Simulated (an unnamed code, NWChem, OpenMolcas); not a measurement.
# Computed against measured: dipole moment

7 molecules of light elements (H to F); the dipole moment in D, computed less measured. Shapes, held fixed at every level: PBE0-D4/def2-TZVP. No vibrational averaging. Dipoles are compared by magnitude; molecules under 1 D, whose direction can flip, are left out. Programs: unnamed code, NWChem 7.3.0, OpenMolcas 26.06. A level may come from different programs for different species; with the same settings they agree closely. Measured values: NIST CCCBDB.

Levels: A = HF/STO-3G; B = HF/aug-cc-pVDZ; C = B3LYP/6-31G* (spherical functions); D = wB97M-V/def2-TZVPP.

| molecule | measured | A | B | C | D |
| --- | --- | --- | --- | --- | --- |
| C2H2O (SMILES C=C=O) | 1.42 | -0.74 | +0.35 | -0.02 | -0.02 |
| CH2F2 (difluoromethane) | 1.97 | -0.70 | +0.21 | -0.28 | -0.11 |
| C2H2F2 (SMILES C=C(F)F) | 1.38 | -0.77 | +0.12 | -0.43 | -0.24 |
| CH4O (methanol) | 1.70 | -0.22 | +0.07 | -0.04 | -0.06 |
| C2H5F (SMILES CCF) | 1.96 | -0.73 | +0.16 | -0.26 | -0.09 |
| C2H5N (N-methylmethanimine) | 1.53 | -0.01 | +0.21 | -0.13 | -0.02 |
| C3H6O (acetone) | 2.88 | -0.97 | +0.51 | -0.09 | +0.11 |

(1) Sum up the errors.

## Answers

(1) 
| level | kind | mean error | mean absolute error | worst case |
| --- | --- | --- | --- | --- |
| HF/STO-3G | Hartree–Fock | -0.591 | 0.591 | C3H6O |
| HF/aug-cc-pVDZ | Hartree–Fock | +0.233 | 0.233 | C3H6O |
| B3LYP/6-31G* (spherical functions) | global hybrid | -0.179 | 0.179 | C2H2F2 |
| wB97M-V/def2-TZVPP | range-separated hybrid | -0.061 | 0.093 | C2H2F2 |

On this set wB97M-V/def2-TZVPP has the smallest mean absolute error and HF/STO-3G the largest. HF/STO-3G is too low in 7 of 7; HF/aug-cc-pVDZ is too high in 7 of 7; B3LYP/6-31G* (spherical functions) is too low in 7 of 7; wB97M-V/def2-TZVPP is too low in 6 of 7. The set is small.

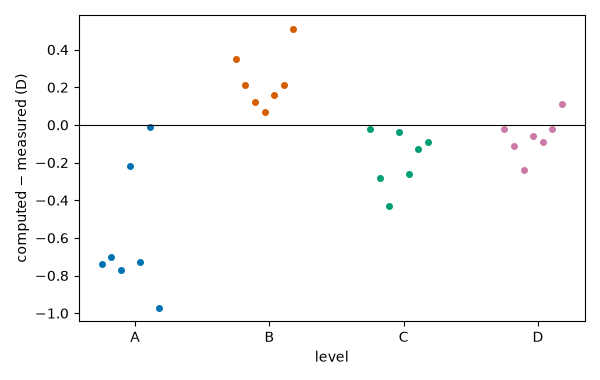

Errors of each level, one point a molecule.

Cost: PBE0-D4/def2-TZVP vibrational analysis in the unnamed code (7 runs, 5 to 10 atoms), 7 s to 2.3 min each on 2 threads. The times give a sense of scale. Some hosts were shared, so the times are rough. The unnamed code was a development build.
